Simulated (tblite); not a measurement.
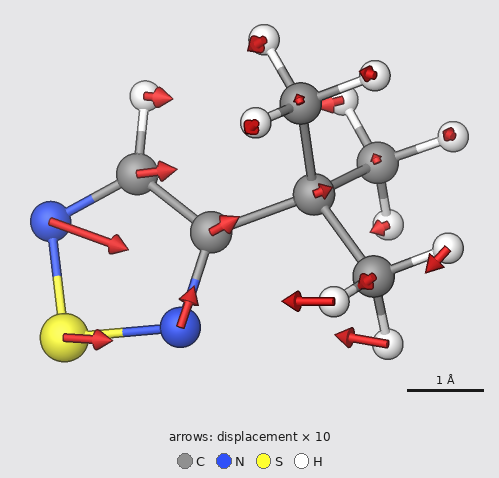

This is a relaxation of C6H10N2S. The starting structure is drawn; red arrows show the displacements, 10 times their true length. The two geometries are superimposed by the best rigid fit.

Style: ball-and-stick. Shown at a tilt.

Computed with GFN2-xTB geometry optimisation, gas phase in tblite 0.8.0. 

> Which element moves most?

Nitrogen: up to 0.12 Å, against 0.08 Å for hydrogen.

> What happened in the run?

The energy falls by 0.284 eV in 24 geometry steps. The largest move after the best rigid fit is that of an N atom, 0.12 Å. Largest moves by element: N 0.12 Å, H 0.08 Å, S 0.07 Å, C 0.06 Å. Near-neighbour distances that change, for instance: N–S 1.675 → 1.622 Å, C–N 1.347 → 1.316 Å, C–C 1.524 → 1.502 Å, C–H 1.107 → 1.087 Å. Bond angles that change, for instance: C–N–S 104.4° → 108.8°, C–N–S 105.7° → 109.7°, N–S–N 100.2° → 96.5°.
